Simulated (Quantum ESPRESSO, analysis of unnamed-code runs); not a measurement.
# CaO (Fm-3m):Al_Ca (+1), modes by finite differences (Quantum ESPRESSO)

Aim: the highest vibrational modes at Al_Ca in CaO (Fm-3m), charge +1, from forces under small displacements. Model: a cell of 64 host atoms with 1 Ca taken out and 1 Al put in.

Main program and level: Quantum ESPRESSO 7.5; Quantum ESPRESSO plane-wave DFT, PBE, GBRV 1.5 PBE potentials; relaxation and finite-displacement force constants of a defect supercell.

## 1. The structure

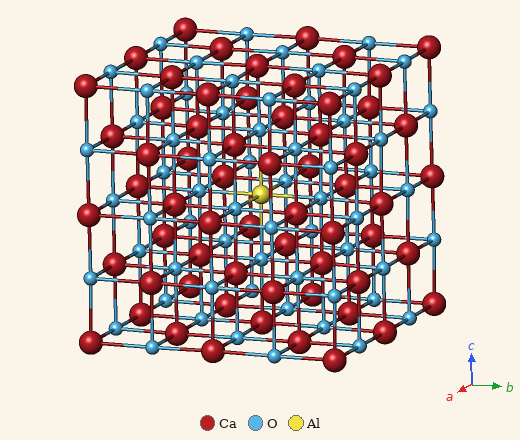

The starting structure, seen slightly off an axis (calcium red, oxygen blue, aluminium yellow). Some periodic images of atoms are drawn too.

The cell holds 64 atoms: 31 Ca, 32 O and 1 Al. Cell: a = 9.661 Å, b = 9.661 Å, c = 9.661 Å, α = 90.0°, β = 90.0°, γ = 90.0°. It derives from CaO. Nearest the centre at fractional (0.500, 0.500, 0.500): Al57 at 0.04 Å, O63 at 2.40 Å, O62 at 2.40 Å, O46 at 2.41 Å, O31 at 2.42 Å, O53 at 2.42 Å, O61 at 2.45 Å, Ca59 at 3.39 Å. The cell carries charge +1.

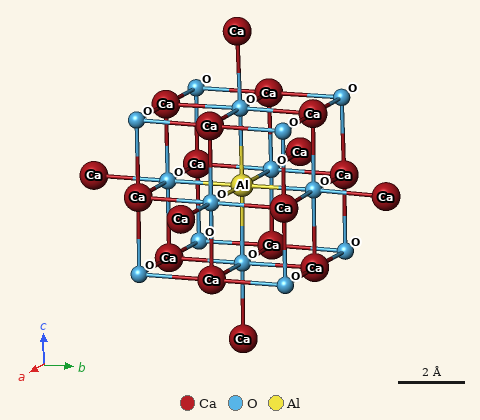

The atoms within 5 Å of the centre.

The host's cell was relaxed beforehand at this level; the supercell's shortest repeat is 9.7 Å, and it is sampled at the zone centre.

## 2. Relaxation

Harmonic modes want a structure without forces; the start is slightly displaced and has no symmetry.

Contents of pw.in:

```
&CONTROL
  calculation = 'relax'
  prefix = 'pwscf'
  outdir = './tmp'
  pseudo_dir = './pseudo'
  tprnfor = .true.
  disk_io = 'low'
  nstep = 90
  forc_conv_thr = 0.00047
  etot_conv_thr = 0.0001
/
&SYSTEM
  ibrav = 0
  nat = 64
  ntyp = 3
  ecutwfc = 45
  ecutrho = 360
  nbnd = 260
  occupations = 'smearing'
  smearing = 'fd'
  degauss = 0.00073499
  tot_charge = 1
  nosym = .true.
/
&ELECTRONS
  conv_thr = 6d-08
  electron_maxstep = 100
  mixing_beta = 0.5
/
&IONS
  ion_dynamics = 'bfgs'
/
ATOMIC_SPECIES
Ca    40.0780 ca_pbe_v1.uspp.F.UPF
O     15.9990 o_pbe_v1.2.uspp.F.UPF
Al    26.9815 al_pbe_v1.uspp.F.UPF
CELL_PARAMETERS angstrom
   9.6614336492    0.0000000000    0.0000000000
   0.0000000000    9.6614336492    0.0000000000
   0.0000000000    0.0000000000    9.6614336492
ATOMIC_POSITIONS crystal
Ca    -0.0012450504   -0.0020561529   -0.0003855975
Ca     0.0006527684    0.2517637856    0.2501703263
Ca     0.2491419793   -0.0012184222    0.2511624762
Ca     0.2525381063    0.2504234911   -0.0019148224
O     -0.0014877686    0.0024841330    0.2503149881
O     -0.0026892513    0.2498700563   -0.0018059835
O      0.2490229896   -0.0007576606   -0.0011074651
O      0.2508591558    0.2499020550    0.2490848699
Ca     0.0006359892    0.0012884040    0.4974491001
Ca    -0.0003985901    0.2484773264    0.7497311653
Ca     0.2479980941    0.0000321232    0.7499411799
Ca     0.2495274960    0.2483730264    0.4993848889
O     -0.0016943586   -0.0021040491    0.7503489944
O     -0.0017223375    0.2518169603    0.5011125486
O      0.2468982605    0.0004224977    0.4982895137
O      0.2500513235    0.2500677415    0.7469128343
Ca    -0.0003624036    0.4996028694    0.0014935680
Ca    -0.0018342725    0.7511458577    0.2482937738
Ca     0.2494856495    0.4986951111    0.2522492489
Ca     0.2508821876    0.7537754218    0.0009966167
O      0.0013119058    0.5013052145    0.2490581964
O     -0.0001087237    0.7520965660   -0.0006156707
O      0.2502931235    0.4999670492    0.0009458480
O      0.2494334556    0.7497634483    0.2503763128
Ca     0.0001599501    0.4986570739    0.5013907611
Ca    -0.0020159760    0.7481351905    0.7480088486
Ca     0.2515012869    0.4994401322    0.7484924033
Ca     0.2482362534    0.7506538333    0.4983622917
O     -0.0019749836    0.5009532639    0.7481420339
O     -0.0005006061    0.7499895023    0.4993085881
O      0.2499160156    0.5020785324    0.4991974884
O      0.2480448443    0.7471483336    0.7496820874
Ca     0.4994530982    0.0004115708   -0.0007207697
Ca     0.4992568829    0.2488801107    0.2491930394
Ca     0.7502487623   -0.0005905222    0.2501559425
Ca     0.7529517160    0.2507438619   -0.0024469813
O      0.5026914167    0.0005399981    0.2485383950
O      0.5014082521    0.2500274115   -0.0009551665
O      0.7490164365   -0.0015423670    0.0000747078
O      0.7516594070    0.2494953356    0.2506533566
Ca     0.5029120617   -0.0018857304    0.5003998200
Ca     0.4995242369    0.2483554365    0.7484073059
Ca     0.7499762688    0.0006736010    0.7491746725
Ca     0.7500844448    0.2511212756    0.5004604305
O      0.5013486666    0.0007163465    0.7507576603
O      0.5028359674    0.2509675146    0.5002010123
O      0.7511022336   -0.0014269989    0.4994756915
O      0.7512315266    0.2509793371    0.7524039316
Ca     0.5000162601    0.4977296416    0.0030232267
Ca     0.5016967867    0.7483562417    0.2521360551
Ca     0.7500503074    0.4971837584    0.2493473734
Ca     0.7492098939    0.7524698946   -0.0012297378
O      0.4996062427    0.4995703110    0.2494116203
O      0.4985808410    0.7503401466    0.0016718088
O      0.7509687656    0.4985599977   -0.0017851633
O      0.7501847141    0.7489029886    0.2490216271
Al     0.4973921656    0.5030282642    0.5014231105
Ca     0.4984879459    0.7514100551    0.7520842980
Ca     0.7462900640    0.4991477278    0.7493976465
Ca     0.7510064570    0.7498114171    0.4996422405
O      0.4999093746    0.5028774079    0.7533535092
O      0.4991851730    0.7485619464    0.5041803627
O      0.7484788832    0.4991097563    0.5000567952
O      0.7507502710    0.7515976442    0.7506070174
K_POINTS gamma
```

Run with:

```sh
$ OMP_NUM_THREADS=1 mpirun -n 4 pw.x -in pw.in > pw.out
```

The program printed:

```text
[shortened: banners, details of potentials and solvers, and blank lines are left out]
     gamma-point specific algorithms are used
     one sub-group per band group will be used
     scalapack distributed-memory algorithm (size of sub-group:  2*  2 procs)
     bravais-lattice index     =            0
     lattice parameter (alat)  =      18.2575  a.u.
     unit-cell volume          =    6085.8512 (a.u.)^3
     number of atoms/cell      =           64
     number of atomic types    =            3
     number of electrons       =       504.00
     number of Kohn-Sham states=          260
     kinetic-energy cutoff     =      45.0000  Ry
     charge density cutoff     =     360.0000  Ry
     scf convergence threshold =      6.0E-08
     mixing beta               =       0.5000
     number of iterations used =            8  plain     mixing
     energy convergence thresh.=      1.0E-04
     force convergence thresh. =      4.7E-04
     Exchange-correlation= SLA  PW   PBE  PBE
                           (   1   4   3   4   0   0   0)
     nstep                     =           90
     crystal axes: (cart. coord. in units of alat)
               a(1) = (   1.000000   0.000000   0.000000 )
               a(2) = (   0.000000   1.000000   0.000000 )
               a(3) = (   0.000000   0.000000   1.000000 )
     PseudoPot. # 1 for Ca read from file:
     ca_pbe_v1.uspp.F.UPF
     Pseudo is Ultrasoft + core correction, Zval = 10.0
[...]
PseudoPot. # 2 for O  read from file:
     o_pbe_v1.2.uspp.F.UPF
     Pseudo is Ultrasoft + core correction, Zval =  6.0
[...]
PseudoPot. # 3 for Al read from file:
     al_pbe_v1.uspp.F.UPF
     Pseudo is Ultrasoft + core correction, Zval =  3.0
[...]
atomic species   valence    mass     pseudopotential
     Ca               10.00    40.07800     Ca( 1.00)
     O                 6.00    15.99900     O ( 1.00)
     Al                3.00    26.98150     Al( 1.00)
     No symmetry found
     site n.     atom                  positions (alat units)
         1        Ca     tau(   1) = (  -0.0012451  -0.0020562  -0.0003856  )
         2        Ca     tau(   2) = (   0.0006528   0.2517638   0.2501703  )
         3        Ca     tau(   3) = (   0.2491420  -0.0012184   0.2511625  )
         4        Ca     tau(   4) = (   0.2525381   0.2504235  -0.0019148  )
[...]
number of k points=     1  Fermi-Dirac smearing, width (Ry)=  0.0007
                       cart. coord. in units 2pi/alat
        k(    1) = (   0.0000000   0.0000000   0.0000000), wk =   2.0000000
     Dense  grid:   350738 G-vectors     FFT dimensions: ( 120, 120, 120)
     Smooth grid:   124025 G-vectors     FFT dimensions: (  80,  80,  80)
     Check: negative core charge=   -0.000002
     starting charge     504.8283, renormalised to     504.0000
     Self-consistent Calculation
     iteration #  1     ecut=    45.00 Ry     beta= 0.50
     total energy              =   -3365.91466644 Ry
     estimated scf accuracy    <      17.28849872 Ry
     iteration #  2     ecut=    45.00 Ry     beta= 0.50
     total energy              =   -3370.49054668 Ry
     estimated scf accuracy    <      10.89337614 Ry
     iteration #  3     ecut=    45.00 Ry     beta= 0.50
     total energy              =   -3372.31228455 Ry
     estimated scf accuracy    <       0.22835888 Ry
[...]
[... 467 further cycles ...]
[...]
estimated scf accuracy    <       0.00000019 Ry
     iteration #  3     ecut=    45.00 Ry     beta= 0.50
     total energy              =   -3372.64070469 Ry
     estimated scf accuracy    <       0.00000003 Ry
     iteration #  4     ecut=    45.00 Ry     beta= 0.50
     total energy              =   -3372.64070470 Ry
     estimated scf accuracy    <          4.2E-09 Ry
     iteration #  5     ecut=    45.00 Ry     beta= 0.50
     End of self-consistent calculation
          k = 0.0000 0.0000 0.0000 ( 15552 PWs)   bands (ev):
   -30.8874 -30.2806 -30.2708 -30.2527 -30.2489 -30.2380 -30.2356 -30.1952
   -30.1813 -30.1743 -30.1661 -30.1426 -30.1301 -30.1262 -30.1116 -30.1041
   -30.0883 -30.0876 -30.0782 -30.0751 -30.0743 -30.0732 -30.0689 -30.0617
   -30.0488 -30.0465 -30.0455 -30.0439 -30.0322 -30.0303 -30.0121 -12.2088
[...]
the Fermi energy is     9.6554 ev
!    total energy              =   -3372.64070470 Ry
     estimated scf accuracy    <          5.3E-10 Ry
     smearing contrib. (-TS)   =       0.00000000 Ry
     internal energy E=F+TS    =   -3372.64070470 Ry
     The total energy is F=E-TS. E is the sum of the following terms:
     one-electron contribution =    -861.81527170 Ry
     hartree contribution      =     676.56727322 Ry
     xc contribution           =    -611.99945788 Ry
     ewald contribution        =   -2575.39324834 Ry
     convergence has been achieved in   5 iterations
     Forces acting on atoms (cartesian axes, Ry/au):
     atom    1 type  1   force =    -0.00015437    0.00001397   -0.00012163
     atom    2 type  1   force =     0.00000982   -0.00012087   -0.00029329
     atom    3 type  1   force =    -0.00002355   -0.00009004   -0.00000031
     atom    4 type  1   force =    -0.00000581    0.00017033   -0.00009405
[...]
Total force =     0.001873     Total SCF correction =     0.000040
     Energy error            =      5.6E-06 Ry
     Gradient error          =      5.8E-04 Ry/Bohr
     number of scf cycles    =  64
     number of bfgs steps    =  63
     energy             old  =   -3372.6406990587 Ry
     energy             new  =   -3372.6407047015 Ry
     CASE: energy            _new < energy            _old
     new trust radius        =       0.0013513634 bohr
     new conv_thr            =       0.0000000006 Ry
ATOMIC_POSITIONS (crystal)
Ca              -0.0013798194        0.0011897898       -0.0000256699
Ca              -0.0006752898        0.2500211935        0.2508742237
Ca               0.2489619155        0.0009421016        0.2491428072
Ca               0.2501511376        0.2497985988       -0.0000476859
[...]
Check: negative core charge=   -0.000002
     Self-consistent Calculation
     iteration #  1     ecut=    45.00 Ry     beta= 0.50
     total energy              =   -3372.64070951 Ry
     estimated scf accuracy    <       0.00000144 Ry
     iteration #  2     ecut=    45.00 Ry     beta= 0.50
     total energy              =   -3372.64070970 Ry
     estimated scf accuracy    <       0.00000013 Ry
     iteration #  3     ecut=    45.00 Ry     beta= 0.50
     total energy              =   -3372.64070973 Ry
     estimated scf accuracy    <       0.00000002 Ry
     iteration #  4     ecut=    45.00 Ry     beta= 0.50
     total energy              =   -3372.64070973 Ry
     estimated scf accuracy    <          3.3E-09 Ry
     iteration #  5     ecut=    45.00 Ry     beta= 0.50
     End of self-consistent calculation
          k = 0.0000 0.0000 0.0000 ( 15552 PWs)   bands (ev):
   -30.8875 -30.2805 -30.2707 -30.2530 -30.2489 -30.2386 -30.2362 -30.1946
   -30.1807 -30.1739 -30.1657 -30.1424 -30.1297 -30.1263 -30.1116 -30.1041
   -30.0884 -30.0874 -30.0782 -30.0751 -30.0741 -30.0735 -30.0689 -30.0617
   -30.0490 -30.0467 -30.0455 -30.0440 -30.0324 -30.0305 -30.0123 -12.2088
[...]
the Fermi energy is     9.6554 ev
!    total energy              =   -3372.64070973 Ry
     estimated scf accuracy    <          4.6E-10 Ry
     smearing contrib. (-TS)   =       0.00000000 Ry
     internal energy E=F+TS    =   -3372.64070973 Ry
     The total energy is F=E-TS. E is the sum of the following terms:
     one-electron contribution =    -861.81798000 Ry
     hartree contribution      =     676.56864752 Ry
     xc contribution           =    -611.99950174 Ry
     ewald contribution        =   -2575.39187551 Ry
     convergence has been achieved in   5 iterations
     Forces acting on atoms (cartesian axes, Ry/au):
     atom    1 type  1   force =    -0.00008056    0.00001585   -0.00009075
     atom    2 type  1   force =     0.00001650   -0.00009555   -0.00029926
     atom    3 type  1   force =    -0.00002588   -0.00008418   -0.00004139
     atom    4 type  1   force =    -0.00002918    0.00013178   -0.00007551
[...]
Total force =     0.001492     Total SCF correction =     0.000034
     Energy error            =      5.0E-06 Ry
     Gradient error          =      3.7E-04 Ry/Bohr
     bfgs converged in  65 scf cycles and  64 bfgs steps
     (criteria: energy <  1.0E-04 Ry, force <  4.7E-04 Ry/Bohr)
     End of BFGS Geometry Optimization
     Final energy             =   -3372.6407097305 Ry
Begin final coordinates
ATOMIC_POSITIONS (crystal)
Ca              -0.0013798194        0.0011897898       -0.0000256699
Ca              -0.0006752898        0.2500211935        0.2508742237
Ca               0.2489619155        0.0009421016        0.2491428072
Ca               0.2501511376        0.2497985988       -0.0000476859
[...]
End final coordinates
   JOB DONE.
```

The job ended after 49 min (4 MPI ranks of Arm Neoverse V1, shared host; peak memory 2.1 GiB).

The steps of the relaxation (22 of 65):

| step | energy less that of the first step (eV) |
| --- | --- |
| 0 | 0.0000 |
| 3 | -1.4245 |
| 6 | -2.0598 |
| 9 | -2.1328 |
| 12 | -2.1384 |
| 15 | -2.1389 |
| 18 | -2.1393 |
| 21 | -2.1396 |
| 24 | -2.1398 |
| 27 | -2.1405 |
| 30 | -2.1421 |
| 34 | -2.1476 |
| 37 | -2.1610 |
| 40 | -2.1796 |
| 43 | -2.2115 |
| 46 | -2.2280 |
| 49 | -2.2373 |
| 52 | -2.2584 |
| 55 | -2.2948 |
| 58 | -2.3117 |
| 61 | -2.3145 |
| 64 | -2.3150 |

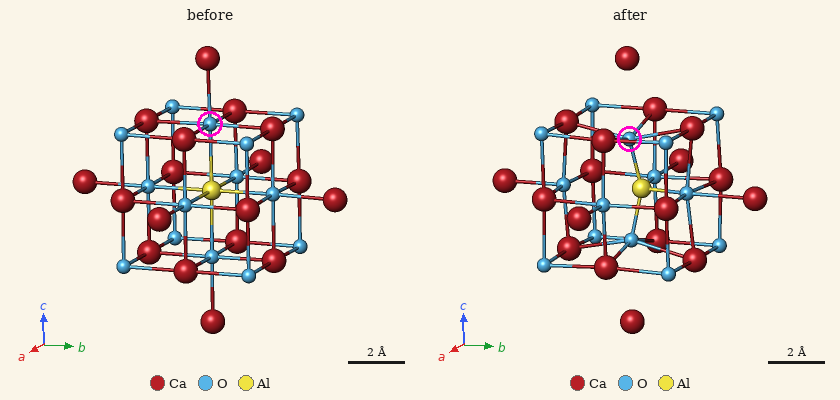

Before and after: the atoms that start within 5 Å of the centre. O61, which moves most, is ringed if it is among them. Bonds to atoms that aren't drawn are left out.

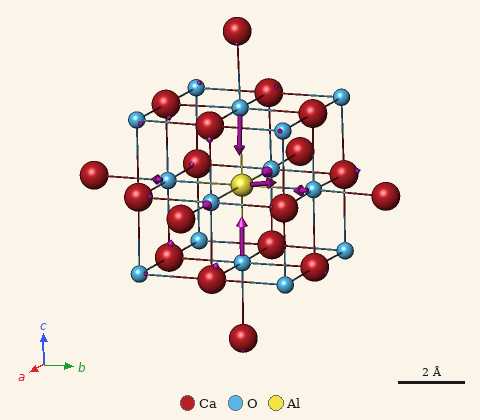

Displacements in the relaxation near the centre, exaggerated; the longest in the cell stands for 0.59 Å.

The atoms that moved most (Å):

| atom | dx | dy | dz | length |
| --- | --- | --- | --- | --- |
| O61 | -0.002 | -0.025 | -0.594 | 0.595 |
| O53 | 0.001 | 0.006 | 0.571 | 0.571 |
| Al57 | -0.287 | 0.281 | -0.014 | 0.402 |
| O31 | 0.254 | 0.029 | 0.008 | 0.256 |
| O62 | -0.042 | -0.241 | -0.041 | 0.248 |
| O46 | -0.034 | -0.181 | -0.002 | 0.184 |
| O63 | 0.182 | 0.013 | -0.002 | 0.183 |
| O54 | 0.010 | -0.100 | -0.018 | 0.102 |

From the first step to the last the energy fell by 2.315 eV, and the largest move was 0.59 Å (O61).

## 3. Displaced atoms

Forces at +u and −u give one row of force constants by a central difference; the threshold is tighter, since small differences of forces are read.

5 atoms, those nearest to the centre (O31, O53, Al57, O61 and O62) are moved by ±0.015 Å along x, y and z, one at a time: 30 runs. The first:

Contents of pw.in:

```
&CONTROL
  calculation = 'scf'
  prefix = 'pwscf'
  outdir = './tmp'
  pseudo_dir = './pseudo'
  tprnfor = .true.
  disk_io = 'low'
/
&SYSTEM
  ibrav = 0
  nat = 64
  ntyp = 3
  ecutwfc = 45
  ecutrho = 360
  nbnd = 260
  occupations = 'smearing'
  smearing = 'fd'
  degauss = 0.00073499
  tot_charge = 1
  nosym = .true.
/
&ELECTRONS
  conv_thr = 1d-09
  electron_maxstep = 100
  mixing_beta = 0.5
  startingpot = 'file'
  startingwfc = 'file'
/
ATOMIC_SPECIES
Ca    40.0780 ca_pbe_v1.uspp.F.UPF
O     15.9990 o_pbe_v1.2.uspp.F.UPF
Al    26.9815 al_pbe_v1.uspp.F.UPF
CELL_PARAMETERS angstrom
   9.6614336492    0.0000000000    0.0000000000
   0.0000000000    9.6614336492    0.0000000000
   0.0000000000    0.0000000000    9.6614336492
ATOMIC_POSITIONS crystal
Ca    -0.0013798194    0.0011897898   -0.0000256699
Ca    -0.0006752898    0.2500211935    0.2508742237
[... 28 atom lines left out ...]
O      0.2777715009    0.5050980091    0.5000197842
[... 21 atom lines left out ...]
O      0.4997556724    0.5001568125    0.3084864586
[... 3 atom lines left out ...]
Al     0.4676985851    0.5321505237    0.5000164378
[... 3 atom lines left out ...]
O      0.4997178961    0.5003322419    0.6918678221
O      0.4947909481    0.7236517253    0.4999448784
O      0.7673682888    0.5004351526    0.4998762621
O      0.7476385773    0.7485835525    0.7496776031
K_POINTS gamma
```

The program printed:

```text
[shortened: banners, details of potentials and solvers, and blank lines are left out]
[banner, memory and clock lines left out]
     gamma-point specific algorithms are used
     one sub-group per band group will be used
     bravais-lattice index     =            0
     lattice parameter (alat)  =      18.2575  a.u.
     unit-cell volume          =    6085.8512 (a.u.)^3
     number of atoms/cell      =           64
     number of atomic types    =            3
     number of electrons       =       504.00
     number of Kohn-Sham states=          260
     kinetic-energy cutoff     =      45.0000  Ry
     charge density cutoff     =     360.0000  Ry
     scf convergence threshold =      1.0E-09
     mixing beta               =       0.5000
     number of iterations used =            8  plain     mixing
     Exchange-correlation= SLA  PW   PBE  PBE
                           (   1   4   3   4   0   0   0)
     crystal axes: (cart. coord. in units of alat)
[...]
Check: negative core charge=   -0.000002
     The initial density is read from file :
     ./tmp/pwscf.save/charge-density
     Self-consistent Calculation
     iteration #  1     ecut=    45.00 Ry     beta= 0.50
     total energy              =   -3372.63644627 Ry
     estimated scf accuracy    <       0.02592145 Ry
     iteration #  2     ecut=    45.00 Ry     beta= 0.50
[...]
total energy              =   -3372.64060673 Ry
     estimated scf accuracy    <          6.3E-09 Ry
     iteration #  9     ecut=    45.00 Ry     beta= 0.50
[...]
k = 0.0000 0.0000 0.0000 ( 15552 PWs)   bands (ev):
   -30.8842 -30.2820 -30.2705 -30.2548 -30.2510 -30.2372 -30.2345 -30.1933
[...]
the Fermi energy is     9.6554 ev
!    total energy              =   -3372.64060673 Ry
     estimated scf accuracy    <          9.0E-10 Ry
[...]
convergence has been achieved in   9 iterations
     Forces acting on atoms (cartesian axes, Ry/au):
     atom    1 type  1   force =    -0.00010028    0.00001364   -0.00009140
[...]
Total force =     0.009002     Total SCF correction =     0.000061
```

The job ended after 55 s (4 MPI ranks; peak memory 1.9 GiB).

Force on O31 when it is itself moved (eV/Å):

| move | Fx | Fy | Fz |
| --- | --- | --- | --- |
| −x | 0.1771 | 0.0169 | -0.0010 |
| +x | -0.1892 | -0.0183 | -0.0007 |
| −y | 0.0183 | 0.0989 | -0.0008 |
| +y | -0.0168 | -0.0983 | -0.0008 |
| −z | 0.0006 | 0.0005 | 0.1219 |
| +z | 0.0009 | 0.0005 | -0.1236 |

The 30 runs took 28 min together.

## 4. The modes

The force constants among the moved atoms are symmetrised, corrected on the diagonal by the sum over all atoms, weighted by the masses and diagonalised.

Frequencies (cm⁻¹): 206, 208, 223, 279, 285, 292, 310, 382, 399, 412, 447, 461, 495, 521, 534.

The highest, neighbours within 1.3 cm⁻¹ together:

| mode (cm⁻¹) | modes | mostly on | share |
| --- | --- | --- | --- |
| 534 | 1 | 4 O atoms | 0.95 |
| 521 | 1 | Al57 and 2 O | 0.99 |
| 495 | 1 | Al57 | 0.64 |
| 461 | 1 | Al57 and 4 O | 1.00 |
| 447 | 1 | 4 O atoms | 0.96 |
| 412 | 1 | 4 O atoms | 0.88 |
| 399 | 1 | 4 O atoms | 1.00 |
| 382 | 1 | 4 O atoms | 0.99 |

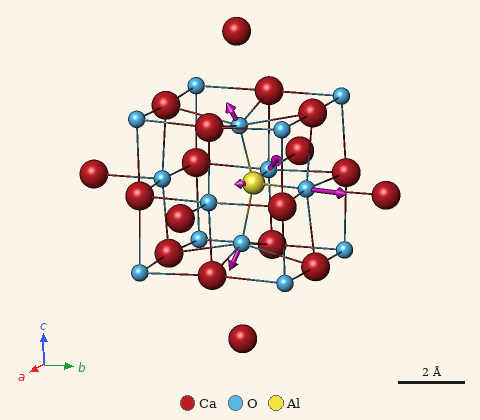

Displacements in the mode at 534 cm⁻¹; arrows are exaggerated. Bonds to atoms that aren't drawn are left out.

## 5. Outcome

| Item | Value |
| --- | --- |
| atoms displaced | 5 |
| highest modes | 534, 521, 495, 461 cm⁻¹ |
| highest mode lies on | 4 O atoms, share 0.95 |

The highest mode lies at 534 cm⁻¹, with a share of 0.95 on 4 O atoms. In the relaxed cell the nearest neighbours of O31 are Al57 at 1.87 Å, Ca27 at 2.43 Å and Ca19 at 2.43 Å. The host's spectrum isn't part of this session; modes inside it are discrete here only because the other atoms are held. The runs told in this session's steps took 77 min of wall time together, on 4 MPI ranks. Limits: harmonic modes at zero temperature, one cell at the zone centre, and PBE's own bond lengths, which move frequencies by a few per cent; hydrogen in a bridge or a short hydrogen bond is strongly anharmonic, and modes on the outer displaced atoms depend on the cut.

[Logs are printed without paths, hosts, clocks, repeated set-up lines and the standing remarks that a program may print on its own settings, such as how far it seeks lower states.]

[Hosts, paths, dates, database ids (printed as entryN), source tags and the programs' standing remarks are cut or masked in the printed files.]
